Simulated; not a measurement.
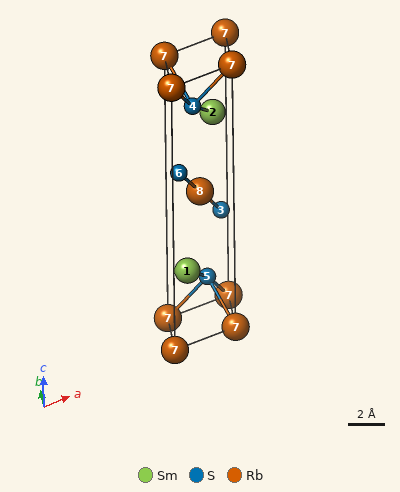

*The input geometry (ball-and-stick view of the reduced cell, seen at an oblique angle; atoms are numbered from 1 in the order of the input).*

Near neighbours in the crystal (not all of them lie inside the picture): Sm has 6 S at 2.84 Å; S has 3 Rb at 3.33 Å and 3 Sm at 2.84 Å; Rb has 6 S at 3.33 Å.

**RbSmS2: geometry relaxation (part 1 of 3)**

RbSmS2 (R-3m, 8 atoms in the cell), computed with DFT, PBE, plane waves, PAW, Ueff = 1 eV on Sm f.

The structure is a generated one, with these elements put on the sites of a known structure type; it need not be a known phase. The run did not end well. Figures and captions count atoms from 1; the log counts them from 0 in places.

What the program printed
```
Sm: projections on atomic orbitals take those of the free atom [Kr 4d10] 4f6 5s2 5p6 5d0 6s2, of charge +0.00 (hamiltonian.pseudopotentials.projection_atoms); the dataset's partial waves leave at most 1.0e-3 of an orbital's norm unspanned inside its sphere
S: projections on atomic orbitals take those of the free atom [Ne] 3s2 3p4, of charge +0.00 (hamiltonian.pseudopotentials.projection_atoms); the dataset's partial waves leave at most 1.6e-7 of an orbital's norm unspanned inside its sphere
Rb: projections on atomic orbitals take those of the free atom [Ar 3d10] 4s2 4p6 5s1, of charge +0.00 (hamiltonian.pseudopotentials.projection_atoms); the dataset's partial waves leave at most 2.5e-6 of an orbital's norm unspanned inside its sphere
the start keeps a symmetry that the run doesn't impose, so 8 atoms are moved at random by 1.00e-2 Å, to let the relaxation leave a saddle point. relax.escape_saddle: false keeps them in place
Engine: dft, x86_64-unknown-linux-gnu
Pseudopotentials: kind: paw
Pseudopotential: Sm, paw, valence charge 16, recommended cutoff 420 eV (normal), Sm.paw
Pseudopotential: S, paw, valence charge 6, recommended cutoff 420 eV (normal), S.paw
Pseudopotential: Rb, paw, valence charge 9, recommended cutoff 420 eV (normal), Rb.paw
Functional definition: PBE
  parameter kappa = 0.804
  parameter beta = 0.06672455060314922
  exchange = pbe_x(kappa = kappa, mu = beta*pi^2/3)
  correlation = pbe_c(beta = beta)
Crystal: 8 atoms, lattice volume = 229.822 Å³
Basis set: ecut = 420 eV, 4425 PW (Γ), exchange–correlation on 60×60×216 points (8 copies of the dense FFT grid, shifted against one another)
Bands: 51, of which v1, the nominal top of the filled ones, is band 37 counted from 1 (36 counted from 0)
Symmetry: 1 space group operations
k-points: 56 of 108 (time reversal used)
Non-local potential: Sm, projectors of the file, l = 0: 3, l = 1: 2, l = 2: 2, l = 3: 3
Non-local potential: S, projectors of the file, l = 0: 2, l = 1: 2, l = 2: 2
Non-local potential: Rb, projectors of the file, l = 0: 3, l = 1: 2, l = 2: 2
PAW form: soft (Blöchl's): semilocal exchange-correlation on the pseudo side does not see the compensation charge
PAW one-centre angular grid: Sm, 590 points (default); XC on 64 Gauss nodes
PAW one-centre angular grid: S, 110 points (default); XC on 64 Gauss nodes
PAW one-centre angular grid: Rb, 110 points (default); XC on 64 Gauss nodes
Initial density: superposition of atomic densities (chi_scale 0.1, normalization cell, long waves kept (reshape's long-wave potential 0.08 eV rms))
Starting moments: Σ|m| = 10.4 μB on 2 of 8 sites
Initial wavefunctions: pseudopotential atomic-orbital guess
Functional: x = pbe(κ = 0.804, μ = 0.2195149727645171), c = pbe(β = 0.06672455060314922)
SCF iter   1: F=—  HF=-26646.709413 eV  |F-HF|=—  |Δ(HF+E_count)|=         —  Δρ=1.93e-1 (↑1.92e-1 ↓1.93e-1)  dr2=9.74e1  dr2_m=6.15e1  M=0.107 μB ∫|m|=14.343 μB  β_m=1.00  ethr=3.10e-3  ⟨swp⟩=8.2  Hψ=24783  notcnv=0
preconditioner: auto → Kerker (q_TF=auto, 2.259 Å⁻¹)  [metal: Δε(μ)=0.019 eV  Ē_g=7.647 eV  σ=0.027 eV  W_gap=0.17  n_scr=52 (ndim 8)  ℏωp=19.0 eV  f_vac=0.000  D(μ)=13.97/eV (n_scr^D=142)]
spin=Collinear: Kerker preconditioning applied to the charge; magnetization (m = ρ↑ − ρ↓) channel mixes plain (no charge-response kernel on spin).
SCF iter   2: F=—  HF=-26644.510914 eV  |F-HF|=—  |Δ(HF+E_count)|=    2.20e0  Δρ=2.13e-1 (↑8.10e-2 ↓2.13e-1)  dr2=1.75e2  dr2_m=2.15e1  M=2.571 μB ∫|m|=7.478 μB  β_m=0.30  ethr=3.10e-3  ⟨swp⟩=6.9  Hψ=18242  notcnv=0  defer=570
SCF iter   3: F=—  HF=-26646.381264 eV  |F-HF|=—  |Δ(HF+E_count)|=    1.87e0  Δρ=3.26e-1 (↑3.26e-1 ↓1.34e-1)  dr2=8.62e2  dr2_m=4.03e1  M=-4.000 μB ∫|m|=4.622 μB  β_m=0.30  ethr=3.10e-3  ⟨swp⟩=4.8  Hψ=15388  notcnv=0  defer=298
SCF iter   4: F=—  HF=-26642.755092 eV  |F-HF|=—  |Δ(HF+E_count)|=    3.63e0  Δρ=9.46e-2 (↑9.46e-2 ↓5.29e-2)  dr2=1.46e1  dr2_m=1.07e1  M=1.259 μB ∫|m|=11.003 μB  β_m=1.00  ethr=3.10e-3  ⟨swp⟩=4.7  Hψ=12476  notcnv=0  defer=270
SCF iter   5: F=—  HF=-26640.456116 eV  |F-HF|=—  |Δ(HF+E_count)|=    2.30e0  Δρ=4.15e-2 (↑2.30e-2 ↓4.15e-2)  dr2=2.15e0  dr2_m=2.07e0  M=-0.329 μB ∫|m|=11.918 μB  β_m=0.30  ethr=3.10e-3  ⟨swp⟩=2.5  Hψ=11895  notcnv=0  defer=431
SCF iter   6: F=—  HF=-26643.540976 eV  |F-HF|=—  |Δ(HF+E_count)|=    3.08e0  Δρ=5.21e-2 (↑5.21e-2 ↓3.81e-2)  dr2=2.55e1  dr2_m=1.54e0  M=1.707 μB ∫|m|=11.317 μB  β_m=0.30  ethr=2.91e-3  ⟨swp⟩=3.3  Hψ=11272  notcnv=0  defer=410
Mixer restart at iter 6: flushing history
spin-set hold released at iteration 6 (site moments contracting): the magnetisation degrees of freedom join the quasi-Newton model from the next iteration; the mixer history was flushed
SCF iter   7: F=—  HF=-26660.014853 eV  |F-HF|=—  |Δ(HF+E_count)|=    1.65e1  Δρ=3.57e-1 (↑3.57e-1 ↓1.31e-1)  dr2=9.05e2  dr2_m=5.30e1  M=-4.000 μB ∫|m|=4.406 μB  β_m=0.10  ethr=2.91e-3  ⟨swp⟩=4.4  Hψ=16448  notcnv=0  defer=587  recentre
SCF iter   8: F=—  HF=-26644.084061 eV  |F-HF|=—  |Δ(HF+E_count)|=    1.59e1  Δρ=5.57e-2 (↑5.57e-2 ↓4.16e-2)  dr2=3.06e1  dr2_m=1.77e0  M=1.876 μB ∫|m|=11.229 μB  β_m=0.03  ethr=2.91e-3  ⟨swp⟩=5.0  Hψ=16626  notcnv=0  defer=481
SCF iter   9: F=—  HF=-26644.606452 eV  |F-HF|=—  |Δ(HF+E_count)|=   5.22e-1  Δρ=9.67e-2 (↑8.84e-2 ↓9.67e-2)  dr2=7.13e1  dr2_m=1.07e1  M=-2.950 μB ∫|m|=11.088 μB  β_m=0.02  ethr=2.91e-3  ⟨swp⟩=2.8  Hψ=7409  notcnv=0  defer=394  recentre
SCF iter  10: F=—  HF=-26644.256327 eV  |F-HF|=—  |Δ(HF+E_count)|=   3.50e-1  Δρ=4.54e-2 (↑3.16e-2 ↓4.54e-2)  dr2=7.92e0  dr2_m=2.40e0  M=-0.995 μB ∫|m|=11.391 μB  β_m=0.03  ethr=2.91e-3  ⟨swp⟩=2.1  Hψ=6951  notcnv=0  defer=394
SCF iter  11: F=—  HF=-26644.609898 eV  |F-HF|=—  |Δ(HF+E_count)|=   3.54e-1  Δρ=4.19e-2 (↑3.17e-2 ↓4.19e-2)  dr2=6.86e0  dr2_m=2.20e0  M=-0.924 μB ∫|m|=11.290 μB  β_m=0.06  ethr=2.91e-3  ⟨swp⟩=2.2  Hψ=6974  notcnv=0  defer=385
SCF iter  12: F=—  HF=-26645.613190 eV  |F-HF|=—  |Δ(HF+E_count)|=    1.00e0  Δρ=5.68e-2 (↑5.52e-2 ↓5.68e-2)  dr2=2.22e1  dr2_m=4.27e0  M=-1.621 μB ∫|m|=10.997 μB  β_m=0.12  ethr=2.91e-3  ⟨swp⟩=3.3  Hψ=7320  notcnv=0  defer=388  recentre
SCF iter  13: F=—  HF=-26645.399991 eV  |F-HF|=—  |Δ(HF+E_count)|=   2.13e-1  Δρ=5.80e-2 (↑5.27e-2 ↓5.80e-2)  dr2=2.39e1  dr2_m=4.03e0  M=-1.726 μB ∫|m|=11.099 μB  β_m=0.04  ethr=2.91e-3  ⟨swp⟩=2.8  Hψ=8179  notcnv=0  defer=372
SCF iter  14: F=—  HF=-26645.761780 eV  |F-HF|=—  |Δ(HF+E_count)|=   3.62e-1  Δρ=5.71e-2 (↑5.57e-2 ↓5.71e-2)  dr2=2.69e1  dr2_m=4.01e0  M=-1.849 μB ∫|m|=10.976 μB  β_m=0.17  ethr=2.91e-3  ⟨swp⟩=2.5  Hψ=6447  notcnv=0  defer=371
SCF iter  15: F=—  HF=-26645.953926 eV  |F-HF|=—  |Δ(HF+E_count)|=   1.92e-1  Δρ=4.93e-2 (↑4.83e-2 ↓4.93e-2)  dr2=2.17e1  dr2_m=2.86e0  M=-1.674 μB ∫|m|=10.959 μB  β_m=0.59  ethr=2.91e-3  ⟨swp⟩=2.2  Hψ=7403  notcnv=0  defer=384
SCF iter  16: F=—  HF=-26646.123797 eV  |F-HF|=—  |Δ(HF+E_count)|=   1.70e-1  Δρ=6.13e-2 (↑6.13e-2 ↓4.66e-2)  dr2=2.99e1  dr2_m=3.20e0  M=-1.929 μB ∫|m|=10.669 μB  β_m=0.74  ethr=2.91e-3  ⟨swp⟩=2.3  Hψ=6810  notcnv=0  defer=537
SCF iter  17: F=—  HF=-26646.100022 eV  |F-HF|=—  |Δ(HF+E_count)|=   2.38e-2  Δρ=3.29e-2 (↑7.81e-3 ↓3.29e-2)  dr2=3.78e0  dr2_m=6.21e-1  M=-0.498 μB ∫|m|=12.057 μB  β_m=0.68  ethr=2.91e-3  ⟨swp⟩=3.5  Hψ=7818  notcnv=0  defer=494
SCF iter  18: F=—  HF=-26647.045901 eV  |F-HF|=—  |Δ(HF+E_count)|=   9.46e-1  Δρ=7.97e-2 (↑4.28e-2 ↓7.97e-2)  dr2=3.81e1  dr2_m=4.28e0  M=2.003 μB ∫|m|=10.546 μB  β_m=0.44  ethr=2.91e-3  ⟨swp⟩=4.3  Hψ=13129  notcnv=0  defer=684  recentre
SCF iter  19: F=—  HF=-26645.985956 eV  |F-HF|=—  |Δ(HF+E_count)|=    1.06e0  Δρ=2.53e-2 (↑2.13e-2 ↓2.53e-2)  dr2=5.66e0  dr2_m=5.65e-1  M=0.814 μB ∫|m|=11.114 μB  β_m=0.72  ethr=2.91e-3  ⟨swp⟩=3.8  Hψ=10438  notcnv=0  defer=558
SCF iter  20: F=—  HF=-26646.143087 eV  |F-HF|=—  |Δ(HF+E_count)|=   1.57e-1  Δρ=4.74e-2 (↑4.74e-2 ↓3.90e-2)  dr2=1.87e1  dr2_m=1.97e0  M=-1.495 μB ∫|m|=10.994 μB  β_m=0.45  ethr=2.91e-3  ⟨swp⟩=2.5  Hψ=7115  notcnv=0  defer=535  recentre
SCF iter  21: F=—  HF=-26646.011901 eV  |F-HF|=—  |Δ(HF+E_count)|=   1.31e-1  Δρ=1.65e-2 (↑1.54e-2 ↓1.65e-2)  dr2=2.64e0  dr2_m=2.70e-1  M=0.564 μB ∫|m|=11.171 μB  β_m=0.07  ethr=2.91e-3  ⟨swp⟩=3.1  Hψ=7124  notcnv=0  defer=578
SCF iter  22: F=—  HF=-26646.039496 eV  |F-HF|=—  |Δ(HF+E_count)|=   2.76e-2  Δρ=6.54e-3 (↑6.54e-3 ↓4.02e-3)  dr2=1.89e-1  dr2_m=3.07e-2  M=-0.142 μB ∫|m|=11.167 μB  β_m=0.21  ethr=2.91e-3  ⟨swp⟩=2.4  Hψ=6387  notcnv=0  defer=554
SCF iter  23: F=—  HF=-26646.045258 eV  |F-HF|=—  |Δ(HF+E_count)|=   5.76e-3  Δρ=5.63e-3 (↑5.63e-3 ↓2.95e-3)  dr2=1.06e-1  dr2_m=2.17e-2  M=-0.103 μB ∫|m|=11.159 μB  β_m=0.20  ethr=2.56e-4  ⟨swp⟩=1.6  Hψ=5698  notcnv=0  defer=533
SCF iter  24: F=—  HF=-26646.089407 eV  |F-HF|=—  |Δ(HF+E_count)|=   4.41e-2  Δρ=7.26e-3 (↑7.26e-3 ↓5.64e-3)  dr2=2.82e-1  dr2_m=4.79e-2  M=-0.164 μB ∫|m|=11.133 μB  β_m=0.56  ethr=1.43e-4  ⟨swp⟩=2.8  Hψ=6330  notcnv=0  defer=528
SCF iter  25: F=—  HF=-26646.136255 eV  |F-HF|=—  |Δ(HF+E_count)|=   4.68e-2  Δρ=7.25e-3 (↑7.25e-3 ↓5.50e-3)  dr2=2.58e-1  dr2_m=4.64e-2  M=-0.157 μB ∫|m|=11.093 μB  β_m=0.65  ethr=1.43e-4  ⟨swp⟩=3.0  Hψ=7003  notcnv=0  defer=503
SCF iter  26: F=—  HF=-26646.077787 eV  |F-HF|=—  |Δ(HF+E_count)|=   5.85e-2  Δρ=8.55e-3 (↑8.55e-3 ↓5.44e-3)  dr2=2.94e-1  dr2_m=5.49e-2  M=-0.170 μB ∫|m|=11.107 μB  β_m=0.19  ethr=1.43e-4  ⟨swp⟩=2.9  Hψ=6248  notcnv=0  defer=489
SCF iter  27: F=—  HF=-26646.142871 eV  |F-HF|=—  |Δ(HF+E_count)|=   6.51e-2  Δρ=6.63e-3 (↑6.63e-3 ↓5.00e-3)  dr2=2.19e-1  dr2_m=3.55e-2  M=-0.148 μB ∫|m|=11.106 μB  β_m=0.36  ethr=1.43e-4  ⟨swp⟩=2.9  Hψ=6994  notcnv=0  defer=462
SCF iter  28: F=—  HF=-26646.256767 eV  |F-HF|=—  |Δ(HF+E_count)|=   1.14e-1  Δρ=3.35e-3 (↑3.35e-3 ↓3.13e-3)  dr2=4.30e-2  dr2_m=1.20e-2  M=-0.061 μB ∫|m|=10.982 μB  β_m=0.82  ethr=1.43e-4  ⟨swp⟩=3.4  Hψ=7154  notcnv=0  defer=457
SCF iter  29: F=—  HF=-26646.307536 eV  |F-HF|=—  |Δ(HF+E_count)|=   5.08e-2  Δρ=3.25e-3 (↑3.25e-3 ↓2.31e-3)  dr2=3.28e-2  dr2_m=7.77e-3  M=-0.001 μB ∫|m|=11.032 μB  β_m=0.91  ethr=5.82e-5  ⟨swp⟩=3.7  Hψ=12614  notcnv=0  defer=386
SCF iter  30: F=—  HF=-26646.336799 eV  |F-HF|=—  |Δ(HF+E_count)|=   2.93e-2  Δρ=2.71e-3 (↑2.59e-3 ↓2.71e-3)  dr2=4.33e-2  dr2_m=6.07e-3  M=0.007 μB ∫|m|=10.847 μB  β_m=0.76  ethr=4.43e-5  ⟨swp⟩=3.9  Hψ=12409  notcnv=0  defer=386
SCF iter  31: F=—  HF=-26646.329025 eV  |F-HF|=—  |Δ(HF+E_count)|=   7.77e-3  Δρ=4.40e-3 (↑3.29e-3 ↓4.40e-3)  dr2=8.02e-2  dr2_m=1.42e-2  M=0.017 μB ∫|m|=11.061 μB  β_m=0.55  ethr=4.43e-5  ⟨swp⟩=3.9  Hψ=12141  notcnv=0  defer=381
SCF iter  32: F=—  HF=-26646.331634 eV  |F-HF|=—  |Δ(HF+E_count)|=   2.61e-3  Δρ=2.83e-3 (↑2.83e-3 ↓1.84e-3)  dr2=3.53e-2  dr2_m=5.60e-3  M=0.037 μB ∫|m|=11.003 μB  β_m=0.73  ethr=4.43e-5  ⟨swp⟩=2.4  Hψ=8337  notcnv=0  defer=376
SCF iter  33: F=—  HF=-26646.337037 eV  |F-HF|=—  |Δ(HF+E_count)|=   5.40e-3  Δρ=6.48e-4 (↑6.23e-4 ↓6.48e-4)  dr2=1.91e-3  dr2_m=4.24e-4  M=0.005 μB ∫|m|=10.940 μB  β_m=0.85  ethr=4.43e-5  ⟨swp⟩=3.5  Hψ=9117  notcnv=0  defer=372
SCF iter  34: F=—  HF=-26646.339215 eV  |F-HF|=—  |Δ(HF+E_count)|=   2.18e-3  Δρ=1.03e-3 (↑3.18e-4 ↓1.03e-3)  dr2=5.42e-3  dr2_m=5.82e-4  M=0.018 μB ∫|m|=10.942 μB  β_m=0.85  ethr=2.58e-6  ⟨swp⟩=2.2  Hψ=10847  notcnv=0  defer=372
SCF iter  35: F=—  HF=-26646.341967 eV  |F-HF|=—  |Δ(HF+E_count)|=   2.75e-3  Δρ=4.75e-4 (↑4.30e-4 ↓4.75e-4)  dr2=1.36e-3  dr2_m=1.98e-4  M=0.004 μB ∫|m|=10.939 μB  β_m=0.92  ethr=2.58e-6  ⟨swp⟩=2.3  Hψ=10732  notcnv=0  defer=373
SCF iter  36: F=—  HF=-26646.343443 eV  |F-HF|=—  |Δ(HF+E_count)|=   1.48e-3  Δρ=2.61e-4 (↑2.07e-4 ↓2.61e-4)  dr2=4.73e-4  dr2_m=5.40e-5  M=0.005 μB ∫|m|=10.952 μB  β_m=0.96  ethr=1.84e-6  ⟨swp⟩=2.2  Hψ=7880  notcnv=0  defer=372
SCF iter  37: F=—  HF=-26646.345679 eV  |F-HF|=—  |Δ(HF+E_count)|=   2.24e-3  Δρ=4.53e-4 (↑4.53e-4 ↓3.78e-4)  dr2=1.21e-3  dr2_m=1.78e-4  M=0.005 μB ∫|m|=10.953 μB  β_m=0.29  ethr=6.39e-7  ⟨swp⟩=2.2  Hψ=10625  notcnv=0  defer=372
SCF iter  38: F=—  HF=-26646.346877 eV  |F-HF|=—  |Δ(HF+E_count)|=   1.20e-3  Δρ=1.33e-4 (↑1.24e-4 ↓1.33e-4)  dr2=2.22e-5  dr2_m=1.95e-5  M=-0.004 μB ∫|m|=10.950 μB  β_m=0.80  ethr=6.39e-7  ⟨swp⟩=2.1  Hψ=10543  notcnv=0  defer=372
SCF iter  39: F=—  HF=-26646.347690 eV  |F-HF|=—  |Δ(HF+E_count)|=   8.13e-4  Δρ=1.57e-4 (↑1.19e-4 ↓1.57e-4)  dr2=1.26e-4  dr2_m=1.97e-5  M=-0.007 μB ∫|m|=10.949 μB  β_m=0.80  ethr=3.01e-8  ⟨swp⟩=2.0  Hψ=10455  notcnv=0  defer=372
SCF iter  40: F=—  HF=-26646.349190 eV  |F-HF|=—  |Δ(HF+E_count)|=   1.50e-3  Δρ=3.58e-4 (↑3.58e-4 ↓2.95e-4)  dr2=1.11e-3  dr2_m=1.05e-4  M=-0.013 μB ∫|m|=10.944 μB  β_m=0.56  ethr=3.01e-8  ⟨swp⟩=3.0  Hψ=12279  notcnv=0  defer=372  recentre
SCF iter  41: F=—  HF=-26646.349480 eV  |F-HF|=—  |Δ(HF+E_count)|=   2.89e-4  Δρ=3.54e-4 (↑1.99e-4 ↓3.54e-4)  dr2=7.93e-4  dr2_m=8.21e-5  M=-0.012 μB ∫|m|=10.951 μB  β_m=0.65  ethr=3.01e-8  ⟨swp⟩=2.0  Hψ=9665  notcnv=0  defer=373
SCF iter  42: F=—  HF=-26646.350155 eV  |F-HF|=—  |Δ(HF+E_count)|=   6.76e-4  Δρ=2.80e-4 (↑2.80e-4 ↓1.71e-4)  dr2=4.53e-4  dr2_m=5.09e-5  M=-0.009 μB ∫|m|=10.935 μB  β_m=0.60  ethr=3.01e-8  ⟨swp⟩=3.0  Hψ=12064  notcnv=0  defer=372
SCF iter  43: F=—  HF=-26646.350217 eV  |F-HF|=—  |Δ(HF+E_count)|=   6.12e-5  Δρ=1.89e-4 (↑1.80e-4 ↓1.89e-4)  dr2=2.01e-4  dr2_m=3.64e-5  M=-0.008 μB ∫|m|=10.935 μB  β_m=0.80  ethr=3.01e-8  ⟨swp⟩=2.1  Hψ=10597  notcnv=0  defer=372
SCF iter  44: F=—  HF=-26646.350182 eV  |F-HF|=—  |Δ(HF+E_count)|=   3.43e-5  Δρ=2.14e-4 (↑2.14e-4 ↓1.74e-4)  dr2=1.41e-4  dr2_m=4.12e-5  M=-0.005 μB ∫|m|=10.953 μB  β_m=0.78  ethr=3.01e-8  ⟨swp⟩=2.0  Hψ=9979  notcnv=0  defer=372
SCF iter  45: F=—  HF=-26646.350365 eV  |F-HF|=—  |Δ(HF+E_count)|=   1.82e-4  Δρ=1.86e-4 (↑1.54e-4 ↓1.86e-4)  dr2=2.60e-4  dr2_m=2.84e-5  M=-0.009 μB ∫|m|=10.945 μB  β_m=0.61  ethr=3.01e-8  ⟨swp⟩=2.0  Hψ=10100  notcnv=0  defer=372
SCF iter  46: F=—  HF=-26646.350385 eV  |F-HF|=—  |Δ(HF+E_count)|=   2.06e-5  Δρ=6.73e-5 (↑5.83e-5 ↓6.73e-5)  dr2=3.43e-5  dr2_m=3.85e-6  M=-0.006 μB ∫|m|=10.943 μB  β_m=0.81  ethr=3.01e-8  ⟨swp⟩=2.0  Hψ=9520  notcnv=0  defer=373
SCF iter  47: F=—  HF=-26646.350394 eV  |F-HF|=—  |Δ(HF+E_count)|=   9.05e-6  Δρ=7.51e-5 (↑4.19e-5 ↓7.51e-5)  dr2=2.70e-5  dr2_m=3.66e-6  M=-0.006 μB ∫|m|=10.944 μB  β_m=0.90  ethr=3.01e-8  ⟨swp⟩=1.0  Hψ=5395  notcnv=0  defer=372
```

Time and hardware: the run behind this (8 atoms in its input) was stopped at its time limit after 25 min of wall time on one thread (processor not recorded). Launch command: `dft run input.yaml --threads 1 --pin off --max-ram 2560MiB --backend cpu --events-out ev --progress --plain --runs-dir out`. The program was a development build.
